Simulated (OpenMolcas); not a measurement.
# BHO2 (oxoborinic acid): levels of theory compared

We compute a comparison of 6 runs (B2PLYP/def2-TZVPP, BLYP/def2-TZVPP, PBE0/def2-TZVPP, TPSS/def2-TZVPP, r2SCAN/def2-TZVPP, MP2/def2-TZVPP) of BHO2 (oxoborinic acid). 

The results are computed with OpenMolcas 26.06.

1 further run of the same task is left out (set aside as unsound or not needed).

## Step 1: The system as given

BHO2: 4 atoms, total charge 0, spin state singlet. SMILES: `O=BO`. The coordinates come from a PBE0-D4/def2-TZVP relaxation.

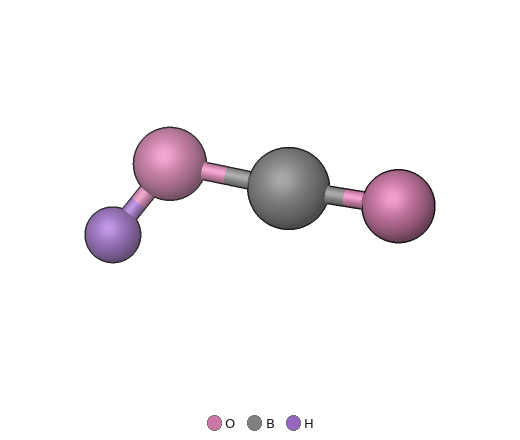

Viewed from a chosen angle; oxygen pink, boron grey, hydrogen purple.

## Step 2: The energy at B2PLYP/def2-TZVPP (run 1)

run.inp reads:

```
* BHO2 Kohn-Sham DFT

&gateway
  baslib=$CurrDir
  coord
  4
  angstrom
  O       -1.555100       0.523500       0.428500
  B       -0.423900       0.132000       0.248600
  O        0.816700      -0.302000       0.108600
  H        1.162300      -0.353500      -0.785700
  basis=def2-TZVPP
  group=NoSym

&seward
  gridinput
  Grid=UltraFine
  End of Grid

&scf
  ksdft=B2PLYP_SCF
  thresholds=1e-10 1e-07 1e-07 1e-05
  prorbitals=1 2

&mbpt2
  frozen=3
```

The basis set def2-TZVPP is read from a file made from the Basis Set Exchange's data (not shown).

Launch:

```console
$ export MOLCAS_MEM=1860
$ pymolcas run.inp > run.log
```

The program printed:

```text
--- Start Module: gateway ---
[...]
--- Stop Module: gateway /rc=_RC_ALL_IS_WELL_ ---
[...]
      Basis functions          107
[...]
--- Start Module: scf ---
[...]
       Convergence after  14 Iterations
[...]
::    Total KS-DFT energy                            -175.7667439680
[...]
      Total spin, S                                     0.0000000000
[...]
      Total electronic charge=   22.000000
      Total            charge=   -0.000000
[...]
      Dipole Moment (debye):
      Origin of the operator (angstrom)=   -0.3478    0.1054    0.2394
                   X=  3.2768E+00               Y= -1.0083E+00               Z= -2.0714E+00           Total=  4.0056E+00
      Quadrupole Moment (debye*angstrom):
[...]
--- Stop Module: scf /rc=_RC_ALL_IS_WELL_ ---
[...]
--- Start Module: mbpt2 ---
[...]
 ###    WARNING: MP2 implementation intended for RHF references only         ###
 ###############################################################################
MBPT2 WARNING: Reference function according to RunFile:KS-DFT
I'll assume you know what you're doing and continue
WARNING!
Default frozen orbitals as non valence orbitals is overwritten by user input.
Default values:   3
[...]
       Reference weight ( Cref**2 )         =        0.81240
::    Total MBPT2 energy                             -176.4435658107
[...]
      Total MBPT2 calculations                           0.59      0.67
--- Stop Module: mbpt2 /rc=_RC_ALL_IS_WELL_ ---
[...]
```

Run time: 40 s. Hardware: 1 thread of Arm Neoverse N1, shared host; peak memory 0.62 GiB.

## Step 3: Energy and gradient at BLYP/def2-TZVPP (run 2)

run.inp reads:

```
&GATEWAY
  BasLib = $CurrDir
  Coord
  4
  angstrom
  O       -1.555100       0.523500       0.428500
  B       -0.423900       0.132000       0.248600
  O        0.816700      -0.302000       0.108600
  H        1.162300      -0.353500      -0.785700
  Basis = def2-TZVPP
  Group = NoSym

&SEWARD
  GridInput
  Grid=UltraFine
  End of Grid

&SCF
  KSDFT = BLYP
  Thresholds = 1e-10 1e-07 1e-07 1e-05
  PrOrbitals = 1 1

&ALASKA
```

The basis set def2-TZVPP is read from a file made from the Basis Set Exchange's data (not shown).

Launch:

```console
$ export MOLCAS_MEM=1860
$ pymolcas run.inp > run.log
```

The program printed:

```text
--- Start Module: gateway ---
[...]
--- Stop Module: gateway /rc=_RC_ALL_IS_WELL_ ---
[...]
      Basis functions          107
[...]
--- Start Module: scf ---
[...]
       Convergence after  18 Iterations
[...]
::    Total KS-DFT energy                            -176.0408799376
[...]
      Total spin, S                                     0.0000000000
[...]
      Total electronic charge=   22.000000
      Total            charge=   -0.000000
[...]
      Dipole Moment (debye):
      Origin of the operator (angstrom)=   -0.3478    0.1054    0.2394
                   X=  3.0487E+00               Y= -9.3648E-01               Z= -1.9469E+00           Total=  3.7365E+00
      Quadrupole Moment (debye*angstrom):
[...]
--- Stop Module: scf /rc=_RC_ALL_IS_WELL_ ---
[...]
--- Start Module: alaska ---
[...]
 *              Molecular gradients               *
 **************************************************
  Irreducible representation: a
 ------------------------------------------------------------------------------------------
                              X                       Y                       Z
 ------------------------------------------------------------------------------------------
  O1                2.04385480364540E-02   -7.02776457989529E-03   -3.81008969983476E-03
  B2               -7.41387927880988E-03    2.49419217216584E-03    2.05359595727606E-03
  O3               -8.69611600060338E-03    3.65638951408265E-03   -6.58371304333372E-03
  H4               -4.32855275703004E-03    8.77182893685158E-04    8.34020678588665E-03
 ------------------------------------------------------------------------------------------
--- Stop Module: alaska /rc=_RC_ALL_IS_WELL_ ---
[...]
```

Run time: 59 s. Hardware: 1 thread of Arm Neoverse N1, shared host; peak memory 0.62 GiB.

Runs 3 to 5 aren't shown in full; the table further down has their settings and results.

## Step 4: A single-point energy at MP2/def2-TZVPP (run 6)

run.inp reads:

```
* BHO2 MP2
>>> EXPORT MOLCAS_PRINT=2
&gateway
baslib
$CurrDir
coord
4
angstrom
O       -1.555100       0.523500       0.428500
B       -0.423900       0.132000       0.248600
O        0.816700      -0.302000       0.108600
H        1.162300      -0.353500      -0.785700
basis
def2-TZVPP
group
NoSym
&seward
&scf
thresholds
1e-10 1e-07 1e-07 1e-05
prorbitals
1
&mbpt2
frozen
3
```

The basis set def2-TZVPP is read from a file made from the Basis Set Exchange's data (not shown).

Launch:

```console
$ export MOLCAS_MEM=1860
$ pymolcas run.inp > run.log
```

The program printed:

```text
--- Start Module: gateway ---
[...]
--- Stop Module: gateway /rc=_RC_ALL_IS_WELL_ ---
[...]
      Basis functions          107
[...]
--- Start Module: scf ---
[...]
       Convergence after  15 Iterations
[...]
::    Total SCF energy                               -175.1609293328
[...]
      Total spin, S                                     0.0000000000
[...]
      Total electronic charge=   22.000000
      Total            charge=   -0.000000
[...]
      Dipole Moment (debye):
      Origin of the operator (angstrom)=   -0.3478    0.1054    0.2394
                   X=  3.4638E+00               Y= -1.0687E+00               Z= -2.1548E+00           Total=  4.2170E+00
      Quadrupole Moment (debye*angstrom):
[...]
--- Stop Module: scf /rc=_RC_ALL_IS_WELL_ ---
[...]
--- Start Module: mbpt2 ---
[...]
WARNING!
Default frozen orbitals as non valence orbitals is overwritten by user input.
Default values:   3
[...]
       Reference weight ( Cref**2 )         =        0.87323
::    Total MBPT2 energy                             -175.7186854268
[...]
      Total MBPT2 calculations                           0.56      0.65
--- Stop Module: mbpt2 /rc=_RC_ALL_IS_WELL_ ---
[...]
```

Run time: 18 s. Hardware: 1 thread of Arm Neoverse N1, shared host; peak memory 0.62 GiB.

## Step 5: All runs side by side

```csv
run,level,task,frozen core orbitals,energy (Eh),dipole moment (D) of the reference,HOMO energy (eV),LUMO energy (eV),wall time
1,B2PLYP/def2-TZVPP,energy,3,-175.949486,4.01,-10.88,0.34,40 s
2,BLYP/def2-TZVPP,gradient,–,-176.040880,3.74,-7.67,-1.40,59 s
3,PBE0/def2-TZVPP,gradient,–,-175.865238,3.86,-9.39,-0.48,51 s
4,TPSS/def2-TZVPP,gradient,–,-176.079477,3.75,-7.83,-1.10,69 s
5,r2SCAN/def2-TZVPP,gradient,–,-175.972164,3.84,-8.10,-0.65,69 s
6,MP2/def2-TZVPP,energy,3,-175.718685,4.22,-13.38,2.02,18 s
```

## Step 6: What came out

| quantity | value |
| --- | --- |
| run 6: total energy | -175.71869 Eh |
| run 6: dipole moment (mean-field density) | 4.22 D |
| run 6: HOMO energy (Hartree–Fock orbitals) | -13.38 eV |
| run 6: LUMO energy (Hartree–Fock orbitals) | 2.02 eV |
| run 6: HOMO–LUMO gap (Hartree–Fock orbitals) | 15.40 eV |
| run 6: correlation energy (3 core orbitals frozen) | -557.8 mEh |

**Reading.** Over runs 1, 2, 3, 4, 5 the dipole moment (its size) runs from 3.74 D (BLYP/def2-TZVPP) to 4.01 D (B2PLYP/def2-TZVPP). A double hybrid's value is that of its SCF part. Over runs 1, 2, 3, 4, 5 the HOMO–LUMO gap runs from 6.27 eV (BLYP/def2-TZVPP) to 11.22 eV (B2PLYP/def2-TZVPP). For B2PLYP the log adds the whole second-order term; the table takes 0.27 of it, as the functional is defined. Totals of different functionals can't be ranked against each other. All runs together took 5.1 min, the longest 69 s.
